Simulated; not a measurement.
# Metal on semiconductor: SiC/ZrN, part 4 of 6

Wanted: barrier heights, local density of states and T(E) for SiC/ZrN. The semiconductor is SiC zinc blende(111), undoped, with its far face capped by hydrogen, and the metal is ZrN rock salt(111), with SiC wurtzite(0001) between them (whole bilayers). After relaxation the nearest pair at the metal is N–Si at 1.75 Å, along the normal. The common net has a side of 3.097 Å, which strains the semiconductor by +0.0 %, the layer between by +0.2 % and the metal by -4.8 %, against typed lattice constants near PBE's. The first steps treat the bulk crystals alone.

PBE DFT, plane waves, PAW files (the session's first sound run).

So far. Step 4 (Relaxation): The largest force component on a free atom ends at 0.031 eV/Å. The work functions of the outer faces are 3.06 and 7.21 eV.

## 5. T(E) from the semiconductor into the metal, atomic planes in the barrier 8, gap between the electrodes 11.89 Å

This step: PBE DFT, plane waves, PAW files; ballistic transmission by layer matching between semi-infinite leads.

System of this step: SiC/ZrN. The cell holds 36 atoms: 11 C, 11 Si, 7 N, 6 Zr and 1 H. Its edges and angles: a = 3.097 Å, b = 3.097 Å, c = 59.046 Å, α = 90.0°, β = 90.0°, γ = 120.0°. Regions: left electrode, 14 atoms (7 C and 7 Si); barrier, 8 atoms (4 C and 4 Si); right electrode, 13 atoms (7 N and 6 Zr). Vacuum lies along c.

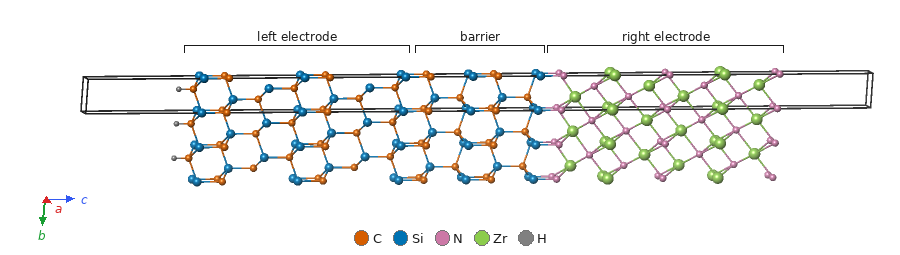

The cell of this step (carbon orange, silicon blue, nitrogen pink, zirconium green, hydrogen grey). Bonds to atoms that aren't drawn are left out. 1×3×1 cells are drawn. Some periodic images of atoms are drawn too.

The semiconductor is one lead and the metal the other. The lead's open channels mark its band edges against the Fermi level.

input.yaml reads:

```yaml
crystal:
  lattice:
    - [3.097, 0.0, 0.0]
    - [-1.5485, 2.6820806755, 0.0]
    - [0.0, 0.0, 59.0459824731]
  atoms:
    - { symbol: C, position: [0.66666667, 0.33333333, 0.1371812215] }
    - { symbol: Si, position: [0.0, 0.0, 0.1478865957] }
    - { symbol: C, position: [0.0, 0.0, 0.1800066996] }
    - { symbol: Si, position: [0.33333333, 0.66666667, 0.1907120738] }
    - { symbol: C, position: [0.33333333, 0.66666667, 0.2228321777] }
    - { symbol: Si, position: [0.66666667, 0.33333333, 0.2335375519] }
    - { symbol: C, position: [0.66666667, 0.33333333, 0.2656576559] }
    - { symbol: Si, position: [0.0, 0.0, 0.27636303] }
    - { symbol: C, position: [0.0, 0.0, 0.308483134] }
    - { symbol: Si, position: [0.33333333, 0.66666667, 0.3191885082] }
    - { symbol: C, position: [0.33333333, 0.66666667, 0.3513086121] }
    - { symbol: Si, position: [0.66666667, 0.33333333, 0.3620139863] }
    - { symbol: C, position: [0.66666667, 0.33333333, 0.3941273385] }
    - { symbol: Si, position: [0.0, 0.0, 0.4048276414] }
    - { symbol: C, position: [0.0, 0.0, 0.4369382305] }
    - { symbol: Si, position: [0.33333333, 0.66666667, 0.4477219412] }
    - { symbol: C, position: [0.33333333, 0.66666667, 0.4799176341] }
    - { symbol: Si, position: [0.0, 0.0, 0.4906822692] }
    - { symbol: C, position: [0.0, 0.0, 0.5228716936] }
    - { symbol: Si, position: [0.33333333, 0.66666667, 0.5336625605] }
    - { symbol: C, position: [0.33333333, 0.66666667, 0.5658820414] }
    - { symbol: Si, position: [0.0, 0.0, 0.5765263087] }
    - { symbol: "N", position: [0.0, 0.0, 0.6061400367] }
    - { symbol: Zr, position: [0.33333333, 0.66666667, 0.6266931067] }
    - { symbol: "N", position: [0.66666667, 0.33333333, 0.6479539312] }
    - { symbol: Zr, position: [0.0, 0.0, 0.6713033708] }
    - { symbol: "N", position: [0.33333333, 0.66666667, 0.6946528104] }
    - { symbol: Zr, position: [0.66666667, 0.33333333, 0.71800225] }
    - { symbol: "N", position: [0.0, 0.0, 0.7413516896] }
    - { symbol: Zr, position: [0.33333333, 0.66666667, 0.7647011292] }
    - { symbol: "N", position: [0.66666667, 0.33333333, 0.7880505688] }
    - { symbol: Zr, position: [0.0, 0.0, 0.8114000083] }
    - { symbol: "N", position: [0.33333333, 0.66666667, 0.8347494479] }
    - { symbol: Zr, position: [0.66666667, 0.33333333, 0.8580988875] }
    - { symbol: "N", position: [0.0, 0.0, 0.8814483271] }
    - { symbol: H, position: [0.66666667, 0.33333333, 0.1185516729] }
kpoints:
  mp_grid: { grid: [12, 12, 1] }
scf:
  occupations: { method: fermi_dirac, width: 0.1 }
  max_iter: 150
hamiltonian:
  xc: pbe
efield:
  axis: 3
  dipole_correction: true
output:
  transmission:
    kmesh: [18, 18]
    e_range: [-2.5, 2.5]
    de: 0.05
    leads: [[5, 7], [28, 30]]
  dos: { projected: true, e_range: [-6, 5], de: 0.05 }
  write_potential: true
  write_density: true
  volumetric_format: npy
  elf: true
```

The run is started by

```bash
> dft run input.yaml --threads 4 --pin off --max-ram 16384MiB --backend cpu --events-out ev --progress --plain --runs-dir out
```

Numbers of over 12 decimals in the logs are rounded to 6 here.

What it wrote:

```text
[...]
Crystal: 36 atoms, lattice volume = 490.460 Å³
Basis set: ecut = 420 eV, 9533 PW (Γ)
Bands: 134, of which v1, the nominal top of the filled ones, is band 98 counted from 1 (97 counted from 0)
Symmetry: 6 space group operations
[...]
k-points: 19 of 144 (time reversal used)
[...]
SCF iter   1: F=—  HF=-37584.202864 eV  |F-HF|=—  |Δ(HF+E_count)|=         —  Δρ=1.16e-2  dr2=8.17e1  ethr=1.77e-3  p=-0.169 e·Å  D=-6.25e-2 V/Å  ΔV_dip=3.69 eV  dr2_dipole=1.11e2  V_vac-E_F(+/−)=7.82/4.13 eV  ⟨swp⟩=7.6  Hψ=12830  notcnv=0  defer=220
[...]
SCF iter  19: F=-37583.739801 eV  HF=-37583.739801 eV  |F-HF|=5.01e-8  |Δ(HF+E_count)|=   8.11e-9  Δρ=2.13e-6  dr2=7.56e-8  ethr=5.10e-11  p=-0.226 e·Å  D=-8.32e-2 V/Å  ΔV_dip=4.91 eV  dr2_dipole=3.02e-11  V_vac-E_F(+/−)=8.11/3.20 eV  ⟨swp⟩=18.4  Hψ=12783  notcnv=0
WARN: efield: at this solve's end the planar-averaged density reaches 2.38e-5 e/Å³ inside the ramp window [0.9331, 0.0669] (bound 1e-5 e/Å³); the window's nearer edge stands 3.05 Å from this solve's nearest atom along the axis. Its work functions, free energy, forces, stress, dipole, levels and responses can be off, and this figure does not tell by how much. A short vacuum, a low `basis.ecutwfc` or `basis.ecutrho_ratio` and negative occupations (`scf.occupations.method`) can put density there. See the manual's quickstart, § The vacuum guard
SCF 1 converged in 19 iterations: F = -37583.739801 eV  dr2 = 7.56e-8
[...]
transmission: 183 of 1813 steps passed
transmission: 364 of 1813 steps passed
[...]
transmission: 1813 of 1813 steps passed
WARN: The output density's exchange-correlation potential varies sharply where the density is thin. Do not read a vacuum level from v_tot or v_xc, or from such a field of the output density. On a cell that repeats whose density bears no net charge and no dipole along the vacuum's axis use v_es (v_loc + v_h of the components); under efield.dipole_correction with no amplitude use v_es + v_field, which holds any externa [...]
SCF converged after 19 iterations
Free energy (F): -37583.739801 eV
[...]
Internal energy: -37583.570130 eV  (E = F + TS)
E sigma→0 (E₀):  -37583.654966 eV
Entropy (-TS):   -0.169672 eV (-4.713 meV/atom)
Fermi energy:    8.773980 eV
Dipole field:    D = -0.083214 V/Å  (p = -0.225547 e·Å, saw-weighted, corrected)
Work function:   Φ+ = 8.1103 eV   Φ− = 3.1968 eV
[...]
Vacuum region:   at the solve's end the planar-averaged density reaches 2.38e-5 e/Å³ inside the ramp window [0.9331, 0.0669] (bound 1e-5 e/Å³)
[...]
--- Band table (eV; the first three rows and the last of 19) ---
  k-point 0: bands = [... 94 lower, 8.1479, 8.5365, 8.5365, 8.8946, 9.0552, 9.0552, 9.5565, 9.5565, ... 32 higher]
  k-point 1: bands = [... 94 lower, 8.0568, 8.5131, 8.5330, 8.7787, 9.1416, 9.1855, 9.3549, 9.7402, ... 32 higher]
  k-point 2: bands = [... 94 lower, 7.6550, 8.0906, 8.5355, 8.5887, 9.1117, 9.4188, 9.6583, 9.8191, ... 32 higher]
  k-point 18: bands = [... 94 lower, 7.8846, 8.1657, 9.7818, 9.8717, 9.9160, 10.2299, 10.3831, 10.8007, ... 32 higher]
--- Transmission ---
  basis      : 73 plane waves across, 49 finite elements along
  points     : 37, standing for a mesh of 18 x 18
  energies   : 101 from -2.500000 to 2.500000 eV about the Fermi level, 0.050000 eV apart; the leads are filled to 0.000000 eV, and channels, transmission and decay are at 0.000000 eV
  crystal 0  : C1Si1, at the sites [5, 7], period 2.5287 Å, over 21.49 Å; its Hamiltonian steps by up to 2.9 meV
    offset         : up to 0.0000 Å between an atom of the period and one for which it stands
    channels       : 0.000000e0 a spin
    conductance    : none, the energies end too early or step too widely for 300 K: set another output.transmission.e_range or a lower de, or, where they end at an eighth of basis.ecutwfc, a higher one
    slowest decay  : 0.1559 /Å at (0.5000, 0.0000)
  crystal 1  : N1Zr1, at the sites [28, 30], period 2.7574 Å, over 15.17 Å; its Hamiltonian steps by up to 81.7 meV: too much for a lead, lay more layers or, if its atoms are ordered, name the step of that order
[...]
channels       : 1.129630e0 a spin
[...]
slowest decay  : 0.0936 /Å at (0.2778, 0.2778)
  junction   : crystal 0 to crystal 1, 19.48 to 42.57 Å
    transmission   : 0.000000e0 a spin
[...]
```

The job ended after 2.5 min (4 threads of Arm Neoverse V2, shared host; peak memory 2.5 GiB; 9.6 min of CPU time).

Numbers from this step:

- free energy: -37583.7398 eV
- Fermi energy: 8.774 eV
- level to which the leads are filled: 0 eV from the Fermi level
- transmission at the Fermi level (a spin, zone mean): 0
- channels of the lower lead: 0
- channels of the upper lead: 1.130
- potential step in the lower lead: 2.9 meV
- potential step in the upper lead: 81.7 meV

One spin. Table of transmission, zone mean by energy, zero at the Fermi level:

| energy (eV) | transmission, zone mean |
| --- | --- |
| -2.500 | 0.106 |
| -2.300 | 0.123 |
| -2.000 | 0.0580 |
| -1.500 | 0.0113 |
| -1.350 | 0.0344 |
| -1.000 | 0 |
| -0.500 | 0 |
| 0.000 | 0 |
| 0.500 | 8.5e-5 |
| 1.000 | 9.4e-4 |
| 1.500 | 0.00246 |
| 2.000 | 0.00583 |
| 2.500 | 0.0378 |

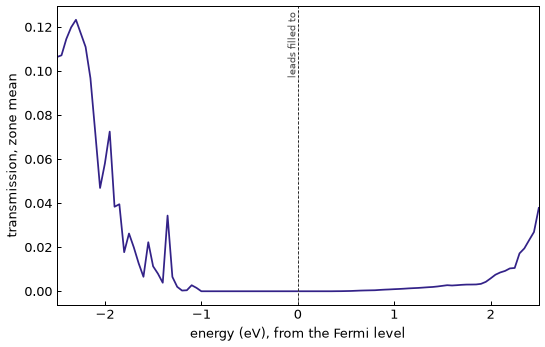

Transmission, zone mean, plotted against energy.

One spin. Open channels, zone mean against energy, zero at the Fermi level:

| energy (eV) | lower lead | upper lead |
| --- | --- | --- |
| -2.500 | 1.47 | 0.201 |
| -2.000 | 0.972 | 0.417 |
| -1.500 | 0.435 | 0.583 |
| -1.000 | 0 | 0.772 |
| -0.500 | 0 | 1.03 |
| 0.000 | 0 | 1.13 |
| 0.500 | 0.0278 | 1.44 |
| 1.000 | 0.139 | 1.65 |
| 1.500 | 0.306 | 1.78 |
| 2.000 | 0.472 | 1.75 |
| 2.500 | 0.602 | 1.85 |

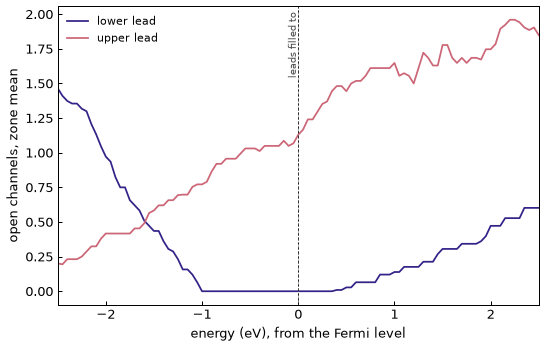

Open channels, zone mean, plotted against energy.

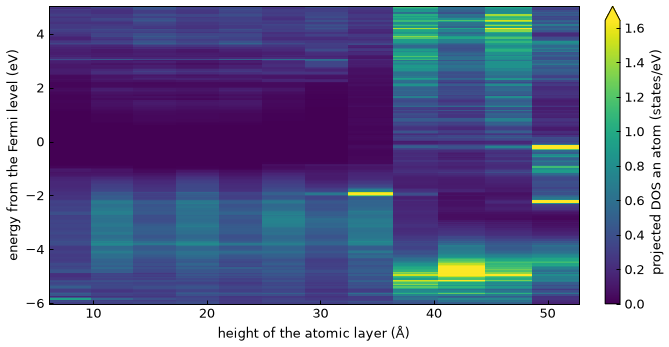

Projected DOS an atom over height of the atomic layer and energy from the Fermi level. Layers: H C Si C Si C Si C Si C Si C Si C Si C Si C Si C Si C Si N Zr N Zr N Zr N Zr N Zr N Zr N; projections on atoms miss part of the total, and the computed bands can run out at the top of the range; a column is the mean of 3 neighbouring layers, the last of those left over.

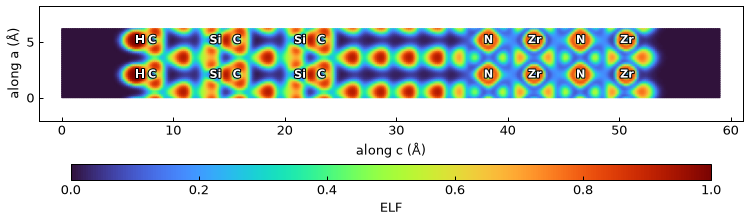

ELF in the ca plane at fractional y = 0.333, with atoms of C and Si and N and Zr and H within 0.2 Å of it. It is the smooth field of the valence electrons, not physical close to the nuclei.

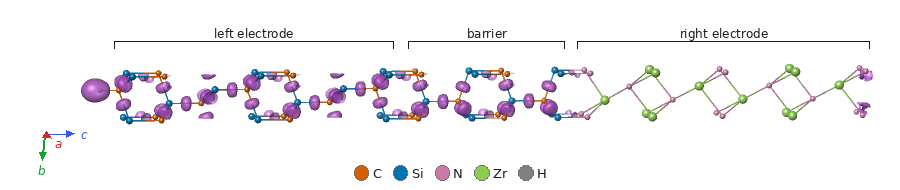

Surface of ELF = 0.85. Bonds to atoms that aren't drawn are left out. H lies hidden behind other atoms in this view.

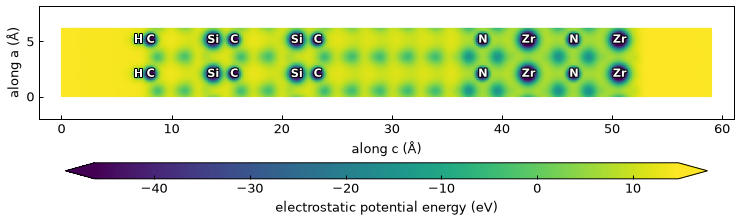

Electrostatic potential energy in the ca plane at fractional y = 0.333, with atoms of C and Si and N and Zr and H within 0.2 Å of it. With pseudopotentials it is smooth inside the atoms' cores, unlike the true potential.

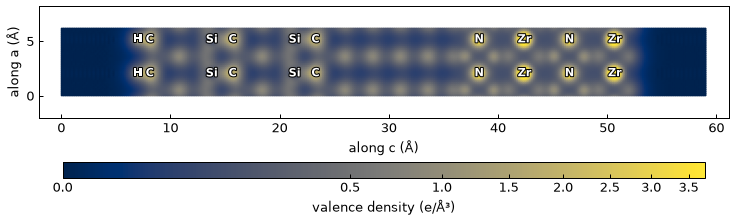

Valence density in the ca plane at fractional y = 0.333, with atoms of C and Si and N and Zr and H within 0.2 Å of it. It is the smooth field of the valence electrons, not physical close to the nuclei. The colour scale is stretched toward low values.

The semiconductor's channels close between -1.05 and +0.40 eV. In the worse lead the potential repeats within 82 meV, which the program flags as too much for a lead, so the metal lead, which has this step, is on the short side. At one or more of this run's solves the program warned of density in the dipole ramp over its bound, where dipole, forces and levels can be off.

[end of part 4 of 6]

[Logs are printed without paths, hosts, clocks, repeated set-up lines and the standing remarks that a program may print on its own settings, such as how far it seeks lower states.]

[Hosts, paths, dates, database ids (printed as entryN), source tags and the programs' standing remarks are cut or masked in the printed files.]
